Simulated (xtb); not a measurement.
# BSiNH5OF (SMILES NB(O)[SiH2]F): GFN2-xTB

What is the adiabatic electron affinity of BSiNH5OF at GFN2-xTB? 

Program for the calculation: xtb 6.7.1.

4 further runs of the same task are left out: 1 that didn't finish, 3 set aside as unsound or not needed.

**1. Starting point**

BSiNH5OF has 10 atoms, charge 0, and is taken as a singlet. As SMILES, `NB(O)[SiH2]F`. The shape comes from a force field and isn't a relaxed structure. This is one conformer, not always the lowest. The run starts from this shape.

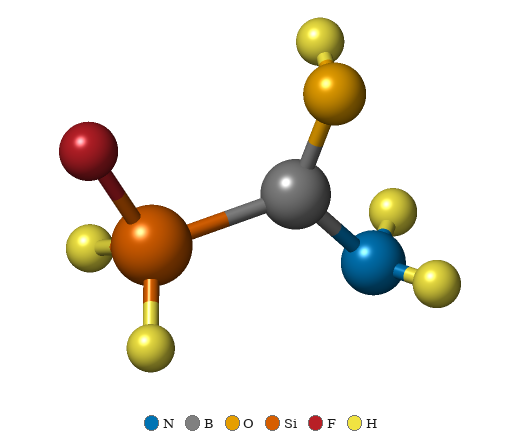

Viewed from a chosen angle; nitrogen blue, boron grey, oxygen amber, silicon orange, fluorine red, hydrogen yellow.

**2. A structure relaxation at GFN2-xTB**

geom.xyz reads:

```xyz
10

N      0.958900    -0.741500     1.257200
B      0.118000    -0.430800    -0.027500
O     -0.324000    -1.535500    -0.897100
Si    -0.249500     1.405700    -0.522000
F     -1.187000     1.385900    -1.983300
H      0.335000    -1.325500     1.831000
H      1.798200    -1.216400     0.971300
H     -1.144200    -1.782700    -0.547600
H     -1.138500     2.017000     0.584500
H      0.916100     2.172400    -0.663600
```

Run with:

```console
$ xtb geom.xyz -o --json > run.log
```

Log:

```text
* xtb version 6.7.1
   ID    Z sym.   atoms
    1    7 N      1
    2    5 B      2
    3    8 O      3
    4   14 Si     4
    5    9 F      5
    6    1 H      6-10

           -------------------------------------------------
          |                Calculation Setup                |
           -------------------------------------------------

          program call               : xtb geom.xyz -o --json
          coordinate file            : geom.xyz
          omp threads                :                     1

           -------------------------------------------------
          |                 G F N 2 - x T B                 |
           -------------------------------------------------

      * Hamiltonian:
        H0-scaling (s, p, d)           1.850000    2.230000    2.230000
        zeta-weighting                 0.500000
      * Dispersion:
        s8                             2.700000
        a1                             0.520000
        a2                             5.000000
        s9                             5.000000
      * Repulsion:
        kExp                           1.500000    1.000000
        rExp                           1.000000
      * Coulomb:
        alpha                          2.000000
        third order                    shell-resolved
        anisotropic                    true
        a3                             3.000000
        a5                             4.000000
        cn-shift                       1.200000
        cn-exp                         4.000000
        max-rad                        5.000000

          ...................................................
          :                      SETUP                      :
          :.................................................:
          :  # basis functions                  31          :
          :  # atomic orbitals                  30          :
          :  # shells                           16          :
          :  # electrons                        30          :
          :  max. iterations                   250          :
          :  Hamiltonian                  GFN2-xTB          :
          :  restarted?                      false          :
          :  GBSA solvation                  false          :
          :  PC potential                    false          :
          :  electronic temp.          300.0000000     K    :
          :  accuracy                    1.0000000          :
          :  -> integral cutoff          0.2500000E+02      :
          :  -> integral neglect         0.1000000E-07      :
          :  -> SCF convergence          0.1000000E-05 Eh   :
          :  -> wf. convergence          0.1000000E-03 e    :
          :  Broyden damping             0.4000000          :
          :  net charge                          0          :
          :  unpaired electrons                  0          :
          ...................................................

 iter      E             dE          RMSdq      gap      omega  full diag
   1    -17.2306768 -0.172307E+02  0.782E+00    3.50       0.0  T
   2    -17.3536654 -0.122989E+00  0.561E+00    1.73       1.0  T
   3    -17.3716174 -0.179519E-01  0.278E+00    2.80       1.0  T
[... 9 lines of this table left out ...]
  13    -17.3832603  0.439826E-10  0.193E-04    2.73     163.6  T

   *** convergence criteria satisfied after 13 iterations ***

         #    Occupation            Energy/Eh            Energy/eV
      -------------------------------------------------------------
         1        2.0000           -0.8147672             -22.1709
       ...           ...                  ...                  ...
         9        2.0000           -0.4847818             -13.1916
        10        2.0000           -0.4821439             -13.1198
        11        2.0000           -0.4810455             -13.0899
[... 8 lines of this table left out ...]
        20                         -0.0641617              -1.7459
       ...                                ...                  ...
        30                          0.8379148              22.8008
      -------------------------------------------------------------
                  HL-Gap            0.1003290 Eh            2.7301 eV
             Fermi-level           -0.3253039 Eh           -8.8520 eV

 SCC (total)                   0 d,  0 h,  0 min,  0.005 sec
 SCC setup                      ...        0 min,  0.000 sec (  1.377%)
 Dispersion                     ...        0 min,  0.000 sec (  0.764%)
 classical contributions        ...        0 min,  0.000 sec (  0.154%)
 integral evaluation            ...        0 min,  0.001 sec ( 12.870%)
 iterations                     ...        0 min,  0.003 sec ( 60.029%)
 molecular gradient             ...        0 min,  0.001 sec ( 23.294%)
 printout                       ...        0 min,  0.000 sec (  1.232%)

[... 3 lines left out ...]
         :: total energy             -17.280269078112 Eh    ::
[... 33 lines left out ...]
          :   grad. convergence          0.1000000E-02 Eh/α :
[... 43 lines left out ...]
 * total energy  :   -17.2983205 Eh     change       -0.1805145E-01 Eh
[... 33 lines left out ...]
 * total energy  :   -17.3073084 Eh     change       -0.2324113E-02 Eh
[... 33 lines left out ...]
 * total energy  :   -17.3155185 Eh     change       -0.4462891E-02 Eh
[... 33 lines left out ...]
 * total energy  :   -17.3285918 Eh     change       -0.5665219E-02 Eh
[... 33 lines left out ...]
 * total energy  :   -17.3375546 Eh     change        0.8828801E-03 Eh
[... 33 lines left out ...]
 * total energy  :   -17.3448113 Eh     change       -0.1089313E-02 Eh
[... 33 lines left out ...]
 * total energy  :   -17.3505653 Eh     change       -0.1640803E-02 Eh
[... 33 lines left out ...]
 * total energy  :   -17.3516634 Eh     change       -0.3954505E-03 Eh
[... 33 lines left out ...]
 * total energy  :   -17.3524895 Eh     change       -0.3977446E-03 Eh
[... 33 lines left out ...]
 * total energy  :   -17.3528382 Eh     change       -0.5623458E-04 Eh
[... 46 lines left out ...]
 * total energy  :   -17.3534278 Eh     change       -0.5055340E-03 Eh
[... 35 lines left out ...]
 * total energy  :   -17.3537190 Eh     change       -0.8941038E-04 Eh
[... 37 lines left out ...]
 * total energy  :   -17.3538054 Eh     change       -0.2935891E-04 Eh
[... 37 lines left out ...]
 * total energy  :   -17.3538663 Eh     change       -0.3578180E-04 Eh
[... 36 lines left out ...]
 * total energy  :   -17.3539286 Eh     change       -0.2686260E-04 Eh
[... 36 lines left out ...]
 * total energy  :   -17.3540097 Eh     change       -0.4923682E-04 Eh
[... 37 lines left out ...]
 * total energy  :   -17.3540953 Eh     change       -0.3962670E-04 Eh
[... 33 lines left out ...]
 * total energy  :   -17.3541904 Eh     change       -0.1463465E-04 Eh
[... 35 lines left out ...]
 * total energy  :   -17.3543137 Eh     change       -0.4049933E-04 Eh
[... 35 lines left out ...]
 * total energy  :   -17.3544561 Eh     change       -0.4462971E-04 Eh
[... 33 lines left out ...]
 * total energy  :   -17.3544086 Eh     change        0.7898637E-04 Eh
[... 45 lines left out ...]
 * total energy  :   -17.3545127 Eh     change       -0.1282525E-04 Eh
[... 23 lines left out ...]
   *** GEOMETRY OPTIMIZATION CONVERGED AFTER 45 ITERATIONS ***
[... 18 lines left out ...]
 final structure:
[... 54 lines left out ...]
          :  -> SCF convergence          0.1000000E-05 Eh   :
[... 11 lines left out ...]
   *** convergence criteria satisfied after 3 iterations ***
[... 16 lines left out ...]
 SCC (total)                   0 d,  0 h,  0 min,  0.003 sec
 SCC setup                      ...        0 min,  0.000 sec (  1.585%)
 Dispersion                     ...        0 min,  0.000 sec (  0.706%)
 classical contributions        ...        0 min,  0.000 sec (  0.246%)
 integral evaluation            ...        0 min,  0.001 sec ( 20.712%)
 iterations                     ...        0 min,  0.001 sec ( 32.832%)
 molecular gradient             ...        0 min,  0.001 sec ( 40.556%)
 printout                       ...        0 min,  0.000 sec (  2.889%)

         :::::::::::::::::::::::::::::::::::::::::::::::::::::
         ::                     SUMMARY                     ::
         :::::::::::::::::::::::::::::::::::::::::::::::::::::
         :: total energy             -17.354516599253 Eh    ::
         :: gradient norm              0.000906127364 Eh/a0 ::
         :: HOMO-LUMO gap              4.397141950356 eV    ::
         ::.................................................::
         :: SCC energy               -17.479974989259 Eh    ::
         :: -> isotropic ES            0.078167863030 Eh    ::
         :: -> anisotropic ES          0.002737758980 Eh    ::
         :: -> anisotropic XC          0.000831860615 Eh    ::
         :: -> dispersion             -0.004803414965 Eh    ::
         :: repulsion energy           0.125458390007 Eh    ::
         :: add. restraining           0.000000000000 Eh    ::
         :: total charge              -0.000000000000 e     ::
         :::::::::::::::::::::::::::::::::::::::::::::::::::::

           -------------------------------------------------
          |                Property Printout                |
           -------------------------------------------------

    * Orbital Energies and Occupations

         #    Occupation            Energy/Eh            Energy/eV
      -------------------------------------------------------------
         1        2.0000           -0.8256883             -22.4681
       ...           ...                  ...                  ...
         3        2.0000           -0.6566422             -17.8681
         4        2.0000           -0.6041354             -16.4394
         5        2.0000           -0.5735750             -15.6078
[... 20 lines of this table left out ...]
        26                          0.4639152              12.6238
       ...                                ...                  ...
        30                          0.8714816              23.7142
      -------------------------------------------------------------
                  HL-Gap            0.1615920 Eh            4.3971 eV
             Fermi-level           -0.2898811 Eh           -7.8881 eV

     #   Z          covCN         q      C6AA      α(0)
     1   7          2.563    -0.358    29.258     8.033
     2   5          2.564     0.275    18.164     7.291
     3   8          1.594    -0.472    22.343     6.379
[... 6 lines of this table left out ...]
    10   1          0.918    -0.107     5.799     3.766

 Mol. C6AA /au·bohr⁶  :       1265.711103
 Mol. C8AA /au·bohr⁸  :      39515.624815
 Mol. α(0) /au        :         58.019221

Wiberg/Mayer (AO) data.
largest (>0.10) Wiberg bond orders for each atom

 ---------------------------------------------------------------------------
     #   Z sym  total        # sym  WBO       # sym  WBO       # sym  WBO
 ---------------------------------------------------------------------------
     1   7      3.312 --     2      1.324     7      0.968     6      0.954
     2   5      3.470 --     1      1.324     3      1.187     4      0.847
     3   8      2.160 --     2      1.187     8      0.895
     4  14      3.678 --     5      1.042    10      0.892     9      0.892
                             2      0.847
     5   9      1.124 --     4      1.042
     6   1      0.972 --     1      0.954
     7   1      0.978 --     1      0.968
     8   1      0.913 --     3      0.895
     9   1      0.989 --     4      0.892
    10   1      0.989 --     4      0.892
 ---------------------------------------------------------------------------

Topologies differ in total number of bonds
Writing topology from bond orders to xtbtopo.mol

molecular dipole:
                 x           y           z       tot (Debye)
 q only:        0.594      -0.133       0.698
   full:        0.602      -0.420       0.744       2.656
molecular quadrupole (traceless):
                xx          xy          yy          xz          yz          zz
 q only:        1.624       1.682      -2.379       0.154       2.518       0.755
  q+dip:        2.175       1.747      -3.277       0.203       2.790       1.102
   full:        2.383       1.737      -3.838       0.575       2.845       1.455

           -------------------------------------------------
          |                Geometry Summary                 |
           -------------------------------------------------

      molecular mass/u    :       92.9407418
   center of mass at/Å    :       -0.2857727       0.1566981      -0.3588555
  moments of inertia/u·Å² :        0.7346027E+02   0.2029514E+03   0.2708154E+03
rotational constants/cm⁻¹ :        0.2294796E+00   0.8306242E-01   0.6224769E-01

 * 9 selected distances

     #   Z          #   Z                                           value/Å
     1   7          2   5                                         1.3994721
     2   5          3   8                                         1.3659218
     2   5          4  14                                         1.9683101 (max)
     4  14          5   9                                         1.6353847
     1   7          6   1                                         1.0062679
     1   7          7   1                                         1.0023954
     3   8          8   1                                         0.9557656 (min)
     4  14          9   1                                         1.4675820
     4  14         10   1                                         1.4659898

 * 7 distinct bonds (by element types)

   Z      Z             #   av. dist./Å        max./Å        min./Å
   1 H    7 N           2     1.0043316     1.0062679     1.0023954
   5 B    7 N           1     1.3994721     1.3994721     1.3994721
   1 H    8 O           1     0.9557656     0.9557656     0.9557656
   5 B    8 O           1     1.3659218     1.3659218     1.3659218
   1 H   14 Si          2     1.4667859     1.4675820     1.4659898
   5 B   14 Si          1     1.9683101     1.9683101     1.9683101
   9 F   14 Si          1     1.6353847     1.6353847     1.6353847

optimized geometry written to: xtbopt.xyz

           -------------------------------------------------
          | TOTAL ENERGY              -17.354516599253 Eh   |
          | GRADIENT NORM               0.000906127364 Eh/α |
          | HOMO-LUMO GAP               4.397141950356 eV   |
           -------------------------------------------------

------------------------------------------------------------------------
------------------------------------------------------------------------
 total:
 * wall-time:     0 d,  0 h,  0 min,  0.190 sec
 *  cpu-time:     0 d,  0 h,  0 min,  0.190 sec
 * ratio c/w:     1.000 speedup
 SCF:
 * wall-time:     0 d,  0 h,  0 min,  0.005 sec
 *  cpu-time:     0 d,  0 h,  0 min,  0.005 sec
 * ratio c/w:     1.000 speedup
 ANC optimizer:
 * wall-time:     0 d,  0 h,  0 min,  0.177 sec
 *  cpu-time:     0 d,  0 h,  0 min,  0.177 sec
 * ratio c/w:     1.000 speedup
```

Standard error:

```text
normal termination of xtb
```

It also wrote xtbopt.xyz:

```text
10
 energy: -17.354516599253 gnorm: 0.000906127364 xtb: 6.7.1 (unknown-commit)
N            0.90999993561272       -0.95832834604250        1.13222416453679
B            0.02695353008184       -0.58951453401468        0.11108400922200
O           -0.64555632206740       -1.62860561068284       -0.46663767350848
Si          -0.21988614965165        1.28383572469342       -0.44016273162221
F           -1.28428443153400        1.25086485672600       -1.68131207201815
H            1.02809416074518       -1.92033377571839        1.40273131117979
H            1.48015880164660       -0.32338296767052        1.65811352544060
H           -1.24895702803858       -1.39350886079853       -1.16957782107867
H           -0.87243357314328        2.21708301906733        0.48559530416094
H            0.90891107634863        2.01049049444056       -1.02915801631282
```

Wall time 0.2 s (1 thread of Arm Neoverse V1, shared host).

Steps, from the record of the run:

| step | energy from the first frame kept (eV) |
| --- | --- |
| 0 | 0.0000 |
| 2 | -0.6725 |
| 4 | -0.8377 |
| 6 | -1.1608 |
| 8 | -1.5828 |
| 10 | -1.7266 |
| 12 | -1.8682 |
| 14 | -1.9320 |
| 16 | -1.9544 |
| 18 | -1.9732 |
| 20 | -1.9770 |
| 22 | -1.9962 |
| 24 | -2.0002 |
| 26 | -2.0017 |
| 28 | -2.0036 |
| 30 | -2.0052 |
| 32 | -2.0078 |
| 34 | -2.0111 |
| 36 | -2.0138 |
| 38 | -2.0175 |
| 40 | -2.0196 |
| 42 | -2.0199 |
| 44 | -2.0204 |

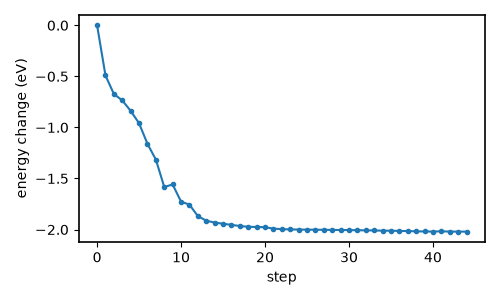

Energy along the run.

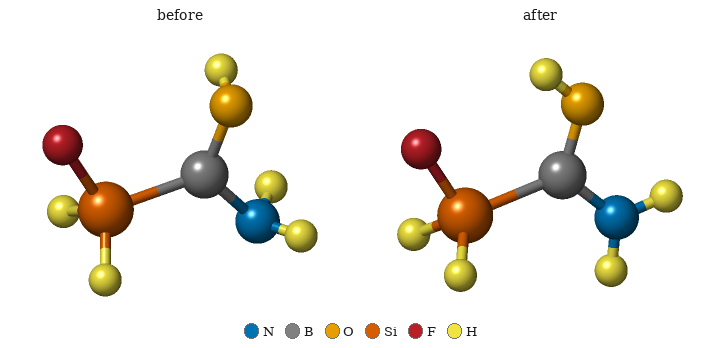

Before and after, at one scale.

After the run. Bond lengths: N1–B2 1.399 Å, B2–O3 1.366 Å, B2–Si4 1.968 Å, Si4–F5 1.635 Å, N1–H6 1.006 Å, N1–H7 1.002 Å, O3–H8 0.956 Å, Si4–H9 1.468 Å, Si4–H10 1.466 Å. Some angles: N1–B2–O3 114.8°, N1–B2–Si4 122.3°, O3–B2–Si4 122.9°, B2–Si4–F5 106.0°, B2–N1–H6 121.5°, B2–N1–H7 125.1°, B2–O3–H8 115.8°, B2–Si4–H9 119.0°, B2–Si4–H10 119.2°, F5–Si4–H9 101.7°.

[end of part 1 of 2]
